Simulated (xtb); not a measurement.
# B$_{2}$H$_{5}$Cl: frequency calculation

B$_{2}$H$_{5}$Cl (diborane mono Cl), computed with GFN1-xTB, GBSA solvent ether (xtb 6.7.1).

The geometry was optimised with GFN1-xTB/GBSA(ether).

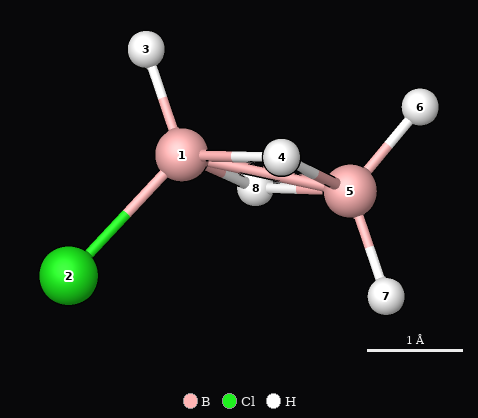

*The structure as given in the input (ball-and-stick view, seen at a tilt; atoms are numbered from 1 in the order of the input).*

Input (struc.tmol)
```
$coord
     -1.179623738775     -0.193432366117      1.139863901113  b
     -0.298822392087     -1.569341957457      4.090047635095  cl
     -3.302390889090      0.403324246779      0.818704946233  h
      0.359671573300      1.738831493574      0.501646697043  h
      1.126031105881      0.301656981274     -1.376060769430  b
      0.423317549177      1.215093898134     -3.282699942871  h
      3.250461215185     -0.295345296018     -1.061175705284  h
     -0.378644423591     -1.600768102909     -0.830326761899  h
$end
```

File detailed.inp
```
$chrg 0
$spin 0
$thermo
   temp=373.15
$end
```

Hardware: 1 thread of Arm Neoverse V1, 24 GiB of memory available, shared host.

Launch command:
```bash
xtb struc.tmol --hess --gbsa ether --acc 30 -I detailed.inp --gfn1 --wbo -P 1 > run.log 2> xtb.err
```

The program's output
```
* xtb version 6.7.1
   ID    Z sym.   atoms
    1    5 b      1, 5
    2   17 cl     2
    3    1 h      3, 4, 6-8

           -------------------------------------------------
          |                Calculation Setup                |
           -------------------------------------------------

          program call               : xtb struc.tmol --hess --gbsa ether --acc 30 -I detailed.inp --gfn1 --wbo -P 1
          coordinate file            : struc.tmol
          omp threads                :                     1

########################################################################
[WARNING] Please study the warnings concerning your input carefully
-1- prog_main_parseArguments: The use of '--gfn1' is discouraged, please use '--gfn 1' next time
########################################################################

           -------------------------------------------------
          |                 G F N 1 - x T B                 |
           -------------------------------------------------

      * Hamiltonian:
        H0-scaling (s, p, d)           1.850000    2.250000    2.000000
        zeta-weighting                 0.000000
      * Dispersion:
        s8                             2.400000
        a1                             0.630000
        a2                             5.000000
        s9                             0.000000
      * Repulsion:
        kExp                           1.500000
        rExp                           1.000000
      * Coulomb:
        alpha                          2.000000
        third order                    atomic
        anisotropic                    false
      * Halogen bond correction:
        rad-scale                      1.300000
        damping                        0.440000

      * Solvation model:               GBSA
        Solvent                        ether
        Parameter file                 internal GFN1-xTB/GBSA
        Dielectric constant                7.3000E+00
        Reference state                gsolv [1 M gas/solution]
        Free energy shift                  3.4615E-03 Eh       2.1722E+00 kcal/mol
        Temperature                        2.9815E+02 K
        Density                            7.1300E-01 kg/L
        Solvent mass                       7.4120E+01 g/mol
        Interaction kernel             Still
        Born radius scaling (c1)           1.5964E+00
        Born radii integrator          GBOBC
        Born offset                        2.2998E-02 a0       4.3459E-02 AA
        H-bond correction              true
        Ion screening                  false
        Surface tension                    1.0000E-05 Eh       1.5569E+01 dyn/cm
        Grid points                               230 per atom

          ...................................................
          :                      SETUP                      :
          :.................................................:
          :  # basis functions                  28          :
          :  # atomic orbitals                  27          :
          :  # shells                           17          :
          :  # electrons                        18          :
          :  # halogen bonds                     0          :
          :  max. iterations                   250          :
          :  Hamiltonian                  GFN1-xTB          :
          :  restarted?                      false          :
          :  GBSA solvation                   true          :
          :  PC potential                    false          :
          :  electronic temp.          300.0000000     K    :
          :  accuracy                   30.0000000          :
          :  -> integral cutoff          0.2000000E+02      :
          :  -> integral neglect         0.3000000E-06      :
          :  -> SCF convergence          0.3000000E-04 Eh   :
          :  -> wf. convergence          0.6000000E-03 e    :
          :  Broyden damping             0.4000000          :
          :  net charge                          0          :
          :  unpaired electrons                  0          :
          ...................................................

 iter      E             dE          RMSdq      gap      omega  full diag
   1     -9.7450388 -0.974504E+01  0.786E+00    6.27       0.0  T
   2     -9.7572046 -0.121658E-01  0.462E+00    6.16       1.0  T
   3     -9.7563578  0.846762E-03  0.115E+00    5.63       1.0  T
   4     -9.7609223 -0.456444E-02  0.443E-01    5.79       1.0  T
   5     -9.7606970  0.225292E-03  0.368E-01    5.80       1.0  T
   6     -9.7612522 -0.555268E-03  0.185E-02    5.88       1.9  T
   7     -9.7612538 -0.158232E-05  0.629E-03    5.88       5.6  T
   8     -9.7612540 -0.130440E-06  0.675E-04    5.88      52.4  T
   9     -9.7612540 -0.127601E-08  0.338E-04    5.88     104.6  T

   *** convergence criteria satisfied after 9 iterations ***

         #    Occupation            Energy/Eh            Energy/eV
      -------------------------------------------------------------
         1        2.0000           -0.9084926             -24.7213
       ...           ...                  ...                  ...
         3        2.0000           -0.5633731             -15.3302
         4        2.0000           -0.5189444             -14.1212
         5        2.0000           -0.5124178             -13.9436
         6        2.0000           -0.4985861             -13.5672
         7        2.0000           -0.4694722             -12.7750
         8        2.0000           -0.4656867             -12.6720
         9        2.0000           -0.4536971             -12.3457 (HOMO)
        10                         -0.2376961              -6.4680 (LUMO)
        11                         -0.1491265              -4.0579
        12                         -0.0995995              -2.7102
        13                         -0.0904689              -2.4618
        14                         -0.0838157              -2.2807
       ...                                ...                  ...
        27                          0.5048076              13.7365
      -------------------------------------------------------------
                  HL-Gap            0.2160010 Eh            5.8777 eV
             Fermi-level           -0.3456966 Eh           -9.4069 eV

 SCC (total)                   0 d,  0 h,  0 min,  0.004 sec
 SCC setup                      ...        0 min,  0.000 sec (  4.187%)
 Dispersion                     ...        0 min,  0.000 sec (  0.497%)
 classical contributions        ...        0 min,  0.000 sec (  0.173%)
 integral evaluation            ...        0 min,  0.001 sec ( 22.441%)
 iterations                     ...        0 min,  0.001 sec ( 33.207%)
 molecular gradient             ...        0 min,  0.002 sec ( 37.528%)
 printout                       ...        0 min,  0.000 sec (  1.651%)

         :::::::::::::::::::::::::::::::::::::::::::::::::::::
         ::                     SUMMARY                     ::
         :::::::::::::::::::::::::::::::::::::::::::::::::::::
         :: total energy              -9.693547349208 Eh    ::
         :: w/o Gsasa/hb/shift        -9.689056220070 Eh    ::
         :: gradient norm              0.000328444296 Eh/a0 ::
         :: HOMO-LUMO gap              5.877686610959 eV    ::
         ::.................................................::
         :: SCC energy                -9.761253956557 Eh    ::
         :: -> electrostatic           0.007413197284 Eh    ::
         :: -> Gsolv                  -0.005633667132 Eh    ::
         ::    -> Gelec               -0.001142537995 Eh    ::
         ::    -> Gsasa               -0.007665737749 Eh    ::
         ::    -> Ghb                 -0.000286937197 Eh    ::
         ::    -> Gshift               0.003461545808 Eh    ::
         :: repulsion energy           0.069709830484 Eh    ::
         :: dispersion energy         -0.002003223134 Eh    ::
         :: halogen bond corr.         0.000000000000 Eh    ::
         :: add. restraining           0.000000000000 Eh    ::
         :: total charge               0.000000000000 e     ::
         :::::::::::::::::::::::::::::::::::::::::::::::::::::

           -------------------------------------------------
          |                Numerical Hessian                |
           -------------------------------------------------
step length          :   0.00500
SCC accuracy         :   0.30000
Hessian scale factor :   1.00000
frozen atoms in %    :   0.00000    0
RMS gradient         :   0.00033
estimated CPU  time      0.00 min

writing file <hessian>, containing the non-mass-weighted Hessian matrix in atomic units (Eₕ/Bohr²).

 projected vibrational frequencies (cm⁻¹)
eigval :       -0.00    -0.00     0.00     0.00     0.00     0.00
eigval :      205.38   463.06   545.18   684.08   699.06   771.57
eigval :      894.92   971.68  1063.02  1142.19  1159.44  1449.75
eigval :     1509.10  1819.34  1980.88  2557.13  2568.22  2603.72
           -------------------------------------------------
          |                Property Printout                |
           -------------------------------------------------

    * Orbital Energies and Occupations

         #    Occupation            Energy/Eh            Energy/eV
      -------------------------------------------------------------
         1        2.0000           -0.9084933             -24.7214
         2        2.0000           -0.6232690             -16.9600
         3        2.0000           -0.5633753             -15.3302
         4        2.0000           -0.5189467             -14.1213
         5        2.0000           -0.5124202             -13.9437
         6        2.0000           -0.4985876             -13.5673
         7        2.0000           -0.4694727             -12.7750
         8        2.0000           -0.4656876             -12.6720
         9        2.0000           -0.4536984             -12.3458 (HOMO)
        10                         -0.2377001              -6.4681 (LUMO)
        11                         -0.1491290              -4.0580
        12                         -0.0996000              -2.7103
        13                         -0.0904695              -2.4618
        14                         -0.0838164              -2.2808
        15                         -0.0648974              -1.7659
        16                         -0.0603870              -1.6432
        17                         -0.0459538              -1.2505
        18                         -0.0400872              -1.0908
        19                         -0.0387637              -1.0548
        20                         -0.0184826              -0.5029
       ...                                ...                  ...
        27                          0.5048053              13.7365
      -------------------------------------------------------------
                  HL-Gap            0.2159984 Eh            5.8776 eV
             Fermi-level           -0.3456993 Eh           -9.4070 eV

  Mulliken/CM5 charges         n(s)   n(p)   n(d)
     1      0.27785 -0.03475   0.912  1.810  0.000
     2     -0.24628 -0.18353   1.933  5.329 -0.016
     3     -0.06325  0.04554   1.063  0.000  0.000
     4      0.02593  0.16978   0.974  0.000  0.000
     5      0.11506 -0.24513   0.906  1.979  0.000
     6     -0.06675  0.04001   1.067  0.000  0.000
     7     -0.06852  0.03820   1.069  0.000  0.000
     8      0.02595  0.16988   0.974  0.000  0.000

Wiberg/Mayer (AO) data.
largest (>0.10) Wiberg bond orders for each atom

 ---------------------------------------------------------------------------
     #   Z sym  total        # sym  WBO       # sym  WBO       # sym  WBO
 ---------------------------------------------------------------------------
     1   5      3.449 --     2      0.974     3      0.952     5      0.525
                             8      0.491     4      0.491
     2  17      1.073 --     1      0.974
     3   1      0.998 --     1      0.952
Molecule has the following symmetry elements: (sigma)
It seems to be the Cs point group
     4   1      1.030 --     5      0.504     1      0.491
     5   5      3.521 --     7      0.965     6      0.962     1      0.525
                             4      0.504     8      0.503
     6   1      0.993 --     5      0.962
     7   1      0.992 --     5      0.965
     8   1      1.030 --     5      0.503     1      0.491
 ---------------------------------------------------------------------------

Topologies differ in total number of bonds
Writing topology from bond orders to xtbtopo.mol

 dipole moment from electron density (au)
     X       Y       Z
  -0.2050   0.2829  -0.5911  total (Debye):    1.745

           -------------------------------------------------
          |               Frequency Printout                |
           -------------------------------------------------
 projected vibrational frequencies (cm⁻¹)
eigval :       -0.00    -0.00     0.00     0.00     0.00     0.00
eigval :      205.38   463.06   545.18   684.08   699.06   771.57
eigval :      894.92   971.68  1063.02  1142.19  1159.44  1449.75
eigval :     1509.10  1819.34  1980.88  2557.13  2568.22  2603.72
 reduced masses (amu)
    1:      2.23    2:      7.79    3:      5.20    4:      4.66    5:      4.20    6:      4.33
    7:      2.31    8:      1.56    9:      1.93   10:      1.26   11:      2.78   12:      5.03
   13:      1.11   14:      1.18   15:      1.10   16:      1.12   17:      1.01   18:      1.05
   19:      1.02   20:      1.09   21:      1.04   22:      1.05   23:      1.07   24:      1.12
 IR intensities (km·mol⁻¹)
    1:      2.50    2:      0.47    3:      0.24    4:      0.10    5:      0.34    6:      0.35
    7:     16.25    8:     11.03    9:     43.14   10:      0.08   11:     20.87   12:    270.47
   13:     42.25   14:    155.11   15:    155.61   16:     86.48   17:      2.19   18:    751.34
   19:     13.96   20:     99.16   21:     14.95   22:    164.14   23:    104.66   24:    170.51
 Raman intensities (Ä⁴*amu⁻¹)
    1:      0.00    2:      0.00    3:      0.00    4:      0.00    5:      0.00    6:      0.00
    7:      0.00    8:      0.00    9:      0.00   10:      0.00   11:      0.00   12:      0.00
   13:      0.00   14:      0.00   15:      0.00   16:      0.00   17:      0.00   18:      0.00
   19:      0.00   20:      0.00   21:      0.00   22:      0.00   23:      0.00   24:      0.00
 output can be read by thermo (or use thermo option).
 writing <g98.out> molden fake output.
 recommended (thermochemical) frequency scaling factor: 1.0
           -------------------------------------------------
          |             Thermodynamic Functions             |
           -------------------------------------------------

cs  symmetry found (for desy threshold:  0.10E+00) used in thermo

          ...................................................
          :                      SETUP                      :
          :.................................................:
          :  # frequencies                          18      :
          :  # imaginary freq.                       0      :
          :  linear?                             false      :
          :  only rotor calc.                    false      :
          :  symmetry                               cs      :
          :  rotational number                       1      :
          :  scaling factor                  1.0000000      :
          :  rotor cutoff                   50.0000000 cm⁻¹ :
          :  imag. cutoff                  -20.0000000 cm⁻¹ :
          :.................................................:

    mode    ω/cm⁻¹     T·S(HO)/kcal·mol⁻¹    T·S(FR)/kcal·mol⁻¹   T·S(vib)
   ------------------------------------------------------------------------
       1    205.38    -0.93362 ( 99.65%)    -0.88132 (  0.35%)    -0.93343
   ------------------------------------------------------------------------

   temp. (K)  partition function   enthalpy   heat capacity  entropy
                                   cal/mol     cal/K/mol   cal/K/mol   J/K/mol
 373.15  VIB   3.38                 1702.084     11.694      6.983
         ROT  0.460E+05             1112.288      2.981     24.315
         INT  0.155E+06             2814.372     14.675     31.298
         TR   0.210E+26             1853.813      4.968     39.413
         TOT                        4668.1848    19.6431    70.7109   295.8546

       T/K    H(0)-H(T)+PV         H(T)/Eh          T*S/Eh         G(T)/Eh
   ------------------------------------------------------------------------
    373.15    0.743923E-02    0.600369E-01    0.420484E-01    0.179885E-01
   ------------------------------------------------------------------------

         :::::::::::::::::::::::::::::::::::::::::::::::::::::
         ::                  THERMODYNAMIC                  ::
         :::::::::::::::::::::::::::::::::::::::::::::::::::::
         :: total free energy          -9.675558859390 Eh   ::
         ::.................................................::
         :: total energy               -9.693547349167 Eh   ::
         :: zero point energy           0.052597698053 Eh   ::
         :: G(RRHO) w/o ZPVE           -0.034609208276 Eh   ::
         :: G(RRHO) contrib.            0.017988489777 Eh   ::
         :::::::::::::::::::::::::::::::::::::::::::::::::::::

           -------------------------------------------------
          | TOTAL ENERGY               -9.693547349167 Eh   |
          | TOTAL ENTHALPY             -9.633510425138 Eh   |
          | TOTAL FREE ENERGY          -9.675558859390 Eh   |
          | GRADIENT NORM               0.000329823296 Eh/α |
          | HOMO-LUMO GAP               5.877615502616 eV   |
           -------------------------------------------------

------------------------------------------------------------------------
------------------------------------------------------------------------
 total:
 *  cpu-time:     0 d,  0 h,  0 min,  0.176 sec
 * ratio c/w:     0.999 speedup
 SCF:
 *  cpu-time:     0 d,  0 h,  0 min,  0.004 sec
 * ratio c/w:     1.000 speedup
 analytical hessian:
 *  cpu-time:     0 d,  0 h,  0 min,  0.166 sec
 * ratio c/w:     0.999 speedup
```

File vibspectrum
```
$vibrational spectrum
#  mode     symmetry     wave number   IR intensity    selection rules
#                         cm**(-1)      (km*mol⁻¹)        IR
     1                      -0.00         0.00000          -
     2                      -0.00         0.00000          -
     3                       0.00         0.00000          -
     4                       0.00         0.00000          -
     5                       0.00         0.00000          -
     6                       0.00         0.00000          -
     7        a            205.38        16.24679         YES
     8        a            463.06        11.03387         YES
     9        a            545.18        43.14132         YES
    10        a            684.08         0.07641         YES
    11        a            699.06        20.86961         YES
    12        a            771.57       270.46682         YES
    13        a            894.92        42.24896         YES
    14        a            971.68       155.11116         YES
    15        a           1063.02       155.61082         YES
    16        a           1142.19        86.47635         YES
    17        a           1159.44         2.18581         YES
    18        a           1449.75       751.33673         YES
    19        a           1509.10        13.96050         YES
    20        a           1819.34        99.15967         YES
    21        a           1980.88        14.95225         YES
    22        a           2557.13       164.14071         YES
    23        a           2568.22       104.65673         YES
    24        a           2603.72       170.50941         YES
$end
```

Standard error
```
normal termination of xtb
```

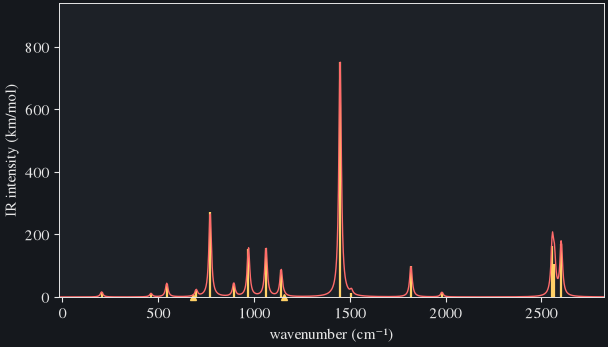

*Harmonic infrared spectrum, unscaled: sticks (degenerate modes added up, dark ones marked on the axis) with a Lorentzian envelope of 16 cm⁻¹ full width, scaled to the tallest stick.*

18 modes from 205 to 2604 cm⁻¹, none imaginary. The strongest line is at 1450 cm⁻¹ (751 km/mol).

Key numbers

- outcome: converged
- electrons treated: 18
- total energy: −9.693547 hartree
- dispersion energy: −0.002003 hartree
- solvation energy: −0.005634 hartree
- basis functions: 28
- HOMO: −12.35 eV
- LUMO: −6.47 eV
- zero-point energy: 0.052598 hartree
- dipole moment: 1.74 D
- wavenumbers, lowest and highest: 205 and 2604 cm⁻¹
- peak memory: 0.073 GiB

Settings chosen away from the usual ones: method = gfn1-xtb; task = frequencies; x = {"accuracy": 30, "temperature": [373.15]}; geo = {"prev": 1}; partner = base; sm = GBSA; solvent = ether. These settings are looser than, or depart from, a standard set-up, so the numbers are not reference values for this system.
